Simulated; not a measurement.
## CuPb₂: single-point calculation

The run: single-point calculation of CuPb₂ (Fd-3m, 6 atoms in the cell). Method and program: DFT PBE, scalar-relativistic, plane waves, PAW, no spin polarisation.

The structure was made by swapping elements on the sites of another compound; it need not be a known phase. It belongs to a series of runs on one base structure; here: cubic Laves (C15) type (Fd-3m, No. 227). Figures and captions count atoms from 1; the log counts them from 0 in places.

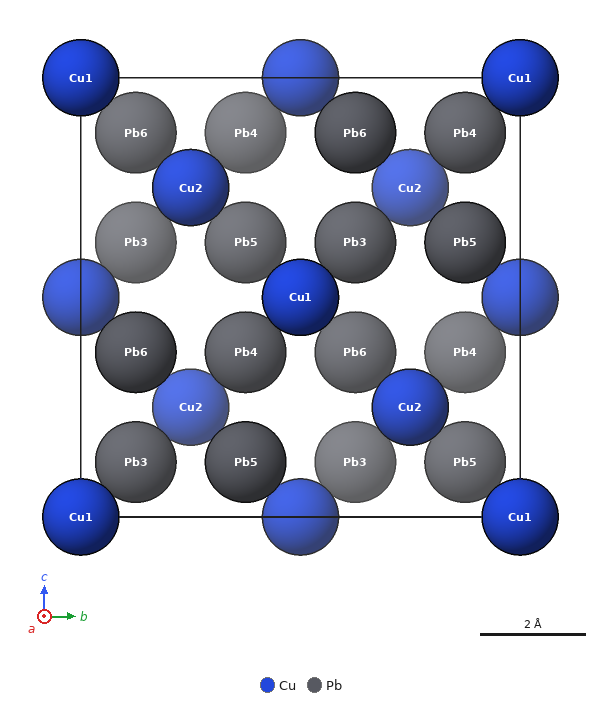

*The input geometry (spheres-only view of the cell 4 times as large as that of the calculation, set on its symmetry axes, along the a axis; atoms are numbered from 1 in the order of the input).*

## The input
```yaml
crystal:
  lattice:
    - [0.0, 4.2195146127, 4.2195146127]
    - [4.2195146127, 0.0, 4.2195146127]
    - [4.2195146127, 4.2195146127, 0.0]
  atoms:
    - { symbol: Cu, position: [0.0, 0.0, 0.0] }
    - { symbol: Cu, position: [0.25, 0.25, 0.25] }
    - { symbol: Pb, position: [0.625, 0.625, 0.625] }
    - { symbol: Pb, position: [0.125, 0.625, 0.625] }
    - { symbol: Pb, position: [0.625, 0.625, 0.125] }
    - { symbol: Pb, position: [0.625, 0.125, 0.625] }
basis:
  ecutwfc: 420
kpoints:
  mp_grid: { grid: [4, 4, 4] }
hamiltonian:
  xc: pbe
scf:
  occupations: { method: gaussian, width: 0.1 }
  lower_state_search: "off"
output:
  forces: true
  stress: true
  eigenvalues: true
```

Launch command:
```bash
dft run input.yaml --threads 1 --pin off --max-ram 2560MiB --backend cpu --events-out ev --progress --plain --runs-dir out
```

## The program's output
```
Engine: dft, aarch64-unknown-linux-gnu
Pseudopotentials: kind: paw
Pseudopotential: Cu, paw, valence charge 19, recommended cutoff 420 eV (normal), Cu.paw
Pseudopotential: Pb, paw, valence charge 14, recommended cutoff 420 eV (normal), Pb.paw
Functional definition: PBE
  parameter kappa = 0.804
  parameter beta = 0.06672455060314922
  exchange = pbe_x(kappa = kappa, mu = beta*pi^2/3)
  correlation = pbe_c(beta = beta)
Crystal: 6 atoms, lattice volume = 150.251 Å³
Basis set: ecut = 420 eV, 2891 PW (Γ), exchange–correlation on 80×80×80 points (8 copies of the dense FFT grid, shifted against one another)
Bands: 57, of which v1, the nominal top of the filled ones, is band 47 counted from 1 (46 counted from 0)
Symmetry: 48 space group operations
Space group: Fd-3m (ITA 227), of the structure as read, at distance tolerance 5.3e-5 Å
k-points: 8 of 64
Non-local potential: Cu, projectors of the file, l = 0: 3, l = 1: 2, l = 2: 3, l = 3: 1
Non-local potential: Pb, projectors of the file, l = 0: 2, l = 1: 2, l = 2: 2, l = 3: 2
PAW form: soft (Blöchl's): semilocal exchange-correlation on the pseudo side does not see the compensation charge
PAW one-centre angular grid: Cu, 590 points (default); XC on 64 Gauss nodes
PAW one-centre angular grid: Pb, 590 points (default); XC on 64 Gauss nodes
Initial density: superposition of atomic densities (neutral atoms: chi_scale 0, normalization atom), corrected by the library's trained network
Initial wavefunctions: pseudopotential atomic-orbital guess
Functional: x = pbe(κ = 0.804, μ = 0.2195149727645171), c = pbe(β = 0.06672455060314922)
SCF iter   1: F=—  HF=-60870.910459 eV  |F-HF|=—  |Δ(HF+E_count)|=         —  Δρ=2.84e-3  dr2=4.59e-2  ethr=1.77e-3  ⟨swp⟩=8.1  Hψ=2023  notcnv=0
preconditioner: auto → Resta (q_TF=auto, 2.523 Å⁻¹)  ε∞=4.7  [insulator: Δε(μ)=0.115 eV  Ē_g=13.895 eV  σ=0.100 eV  W_gap=0.51  n_scr=50 (ndim 8)  ℏωp=26.8 eV  f_vac=0.000  D(μ)=5.39/eV (n_scr^D=50)  ε∞_Penn≈4.7]
SCF iter   2: F=—  HF=-60870.904535 eV  |F-HF|=—  |Δ(HF+E_count)|=   5.92e-3  Δρ=1.55e-3  dr2=1.38e-2  ethr=4.88e-5  ⟨swp⟩=1.9  Hψ=559  notcnv=0  defer=1
preconditioner: auto → Kerker (q_TF=auto, 2.523 Å⁻¹)  [metal: Δε(μ)=0.101 eV  Ē_g=13.900 eV  σ=0.100 eV  W_gap=0.45  n_scr=50 (ndim 8)  ℏωp=26.8 eV  f_vac=0.000  D(μ)=5.39/eV (n_scr^D=50)]
SCF iter   3: F=—  HF=-60870.901449 eV  |F-HF|=—  |Δ(HF+E_count)|=   3.09e-3  Δρ=6.65e-4  dr2=4.51e-4  ethr=1.46e-5  ⟨swp⟩=2.0  Hψ=550  notcnv=0  defer=1
SCF iter   4: F=—  HF=-60870.901357 eV  |F-HF|=—  |Δ(HF+E_count)|=   9.24e-5  Δρ=2.90e-4  dr2=1.32e-4  ethr=4.80e-7  ⟨swp⟩=2.5  Hψ=793  notcnv=0  defer=1
SCF iter   5: F=—  HF=-60870.901363 eV  |F-HF|=—  |Δ(HF+E_count)|=   5.98e-6  Δρ=7.20e-5  dr2=1.07e-5  ethr=1.40e-7  ⟨swp⟩=2.0  Hψ=515  notcnv=0  defer=1
SCF iter   6: F=—  HF=-60870.901363 eV  |F-HF|=—  |Δ(HF+E_count)|=   3.77e-7  Δρ=2.51e-5  dr2=1.29e-6  ethr=1.14e-8  ⟨swp⟩=2.0  Hψ=568  notcnv=0  defer=1
SCF iter   7: F=-60870.901363 eV  HF=-60870.901363 eV  |F-HF|=1.88e-9  |Δ(HF+E_count)|=   2.67e-7  Δρ=5.82e-6  dr2=5.38e-8  ethr=1.06e-10  ⟨swp⟩=9.9  Hψ=2515  notcnv=0
SCF 1 converged in 7 iterations: F = -60870.901363 eV  dr2 = 5.38e-8
  greatest PAW one-centre occupation: 1.000 electrons in one spin orbital (limit 2), on the Cu atom at site 1 (counted from 0), in its partial waves of l = 0
```

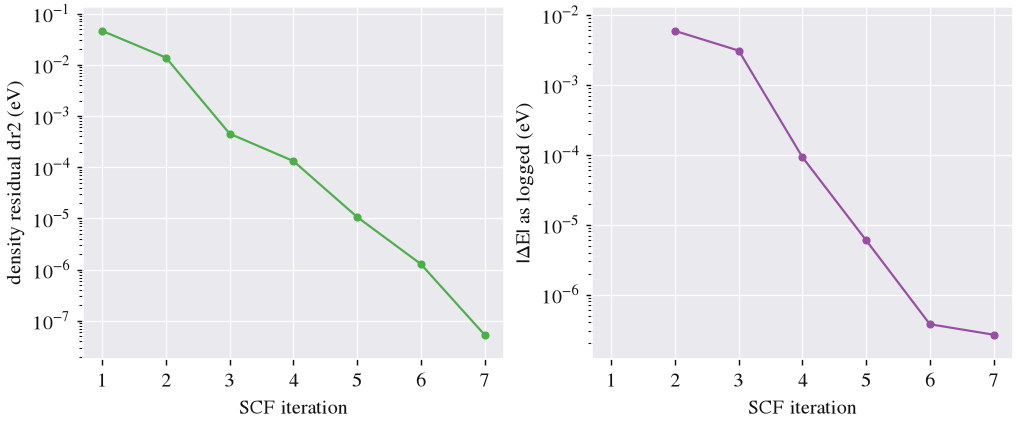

*Convergence of the self-consistent field: density residual dr2 and size of the energy change against the SCF iteration.*

The residual falls at every step.

```
SCF converged after 7 iterations
Free energy (F): -60870.901363 eV
Harris-Foulkes:  -60870.901363 eV  (|F-HF|=1.88e-9)
Internal energy: -60870.874436 eV  (E = F + TS)
E sigma→0 (E₀):  -60870.887900 eV
Entropy (-TS):   -0.026928 eV (-4.488 meV/atom)
Fermi energy:    11.572197 eV
--- Per-component energies (eV) ---
  E_band       = -1032.906477
  E_kinetic    = 1767.985695
  E_local      = -14497.668699  (includes V_loc(G=0)·N_el)
  E_nonlocal   = 2203.687491
  E_hartree    = 6270.707637
  E_xc         = -1060.130315
  E_vxc        = -758.306966  (∫ρ·V_xc dr)
  E_paw        = -44973.865282  (= ΣΔE_a)
  E_vpaw       = -2290.025489  (= ΣTr[D̂ρ^β])
  E_aug_tail   = 0.000798  (compensation charges beyond the density's cutoff)
  E_ewald      = -10581.591760
  E_smearing   = -0.026928  (= −TS)
  E_closure    = -0.000000  (closes the sum)
  Σ components = -60870.901363   (vs F -60870.901363, Δ=0.00e0)
--- Forces (eV/Å), atoms counted from 1 ---
  atom   1  Cu     0.00000000    -0.00000000     0.00000000
  atom   2  Cu     0.00000000    -0.00000000     0.00000000
  atom   3  Pb     0.00000000    -0.00000000    -0.00000000
  atom   4  Pb     0.00000000    -0.00000000    -0.00000000
  atom   5  Pb     0.00000000    -0.00000000    -0.00000000
  atom   6  Pb     0.00000000     0.00000000    -0.00000000
  max |Σ_I F_I| component: 2.78e-17 eV/Å
--- Stress (GPa, compression-positive) ---
        9.896143      -0.000000       0.000000
       -0.000000       9.896143      -0.000000
        0.000000       0.000000       9.896143
  P = ⅓ Tr σ = 9.8961 GPa (98.961 kbar)
--- Band table (eV; the first three rows and the last of 8) ---
  k-point 0: bands = ["-100.2973", "-100.2973", "-57.7026", "-57.7026", "-57.7026", "-57.7023", "-57.7023", "-57.7023", "-6.9450", "-6.5306", "-6.5306", "-6.5306", "-6.4501", "-6.4501", "-6.0059", "-6.0059", "-6.0059", "-5.7110", "-5.7110", "-5.7110", "-5.6796", "-5.6796", "-5.6543", "-5.6543", "-5.6543", "-5.3387", "-5.3387", "-5.3387", "-1.1607", "4.7531", "4.7531", "4.7531", "5.5160", "7.9140", "7.9140", "7.9140", "8.7855", "8.7855", "9.4718", "9.4718", "9.4718", "9.5722", "9.5722", "9.6961", "9.9242", "9.9242", "9.9242", "11.2159", "11.2159", "12.3378", "13.5703", "13.5703", "13.5703", "17.6938", "17.6938", "17.6938", "18.2223"]
  k-point 1: bands = ["-100.2973", "-100.2973", "-57.7026", "-57.7026", "-57.7025", "-57.7023", "-57.7023", "-57.7023", "-6.8335", "-6.4839", "-6.4820", "-6.4820", "-6.3433", "-6.3433", "-6.0031", "-5.9674", "-5.9674", "-5.8048", "-5.7590", "-5.7590", "-5.7118", "-5.6919", "-5.6919", "-5.6675", "-5.6675", "-5.4864", "-5.4864", "-5.3387", "-0.8610", "2.6431", "4.4825", "4.4825", "6.6253", "8.3354", "8.3354", "8.7156", "9.0505", "9.0505", "9.4693", "9.4693", "9.4699", "9.5628", "9.5628", "9.6341", "9.9033", "9.9033", "10.9828", "10.9888", "10.9888", "12.0213", "14.9488", "14.9488", "15.1888", "15.7346", "15.7346", "15.8746", "18.2713"]
  k-point 2: bands = ["-100.2974", "-100.2973", "-57.7026", "-57.7026", "-57.7025", "-57.7024", "-57.7023", "-57.7023", "-6.7269", "-6.4637", "-6.4637", "-6.3274", "-6.0618", "-6.0212", "-6.0212", "-6.0103", "-6.0103", "-5.9987", "-5.8337", "-5.8337", "-5.7922", "-5.7922", "-5.7125", "-5.6915", "-5.6915", "-5.6123", "-5.6123", "-5.3387", "-0.3363", "1.3277", "4.2729", "4.2729", "6.4987", "8.5430", "8.5430", "9.3051", "9.3066", "9.3066", "9.4800", "9.4800", "9.5479", "9.5479", "9.5488", "9.7060", "9.7060", "10.5872", "10.8899", "12.4533", "12.4533", "12.8902", "12.8902", "13.1078", "15.2061", "16.2375", "16.9014", "16.9014", "18.0114"]
  k-point 7: bands = ["-100.2973", "-100.2973", "-57.7026", "-57.7026", "-57.7024", "-57.7024", "-57.7023", "-57.7023", "-6.4328", "-6.4328", "-6.3907", "-6.3907", "-6.1040", "-6.1040", "-6.0419", "-6.0419", "-5.8930", "-5.8930", "-5.8910", "-5.8910", "-5.7866", "-5.7866", "-5.7042", "-5.7042", "-5.6735", "-5.6735", "-5.6058", "-5.6058", "0.4980", "0.4980", "3.5658", "3.5658", "8.3955", "8.3955", "8.8935", "8.8935", "9.3593", "9.3593", "9.4666", "9.4666", "9.4986", "9.4986", "9.6169", "9.6169", "9.7894", "9.7894", "12.4680", "12.4680", "12.9170", "12.9170", "14.1207", "14.1207", "15.5465", "15.5465", "16.3508", "16.3508", "17.4298"]
```

## Key numbers

| quantity | value |
| --- | --- |
| outcome | converged |
| space group (tolerance 0.01 Å) | Fd-3m (227) |
| electrons treated | 94 |
| free energy | −60870.9014 eV |
| Fermi energy | 11.572 eV |
| gap on the k-point mesh | none (metallic) |
| pressure | 9.90 GPa |
| largest force (length of the vector) | under 0.001 eV/Å |
| hardware | 1 thread of Arm Neoverse V2, 24 GiB of memory available, shared host |
| wall time | 4.8 s |
| peak memory | 0.41 GiB |

## Notes

Spin–orbit coupling is left out, which matters for Pb. The cell is under a pressure of 9.9 GPa at this level, so it is not at its equilibrium volume.
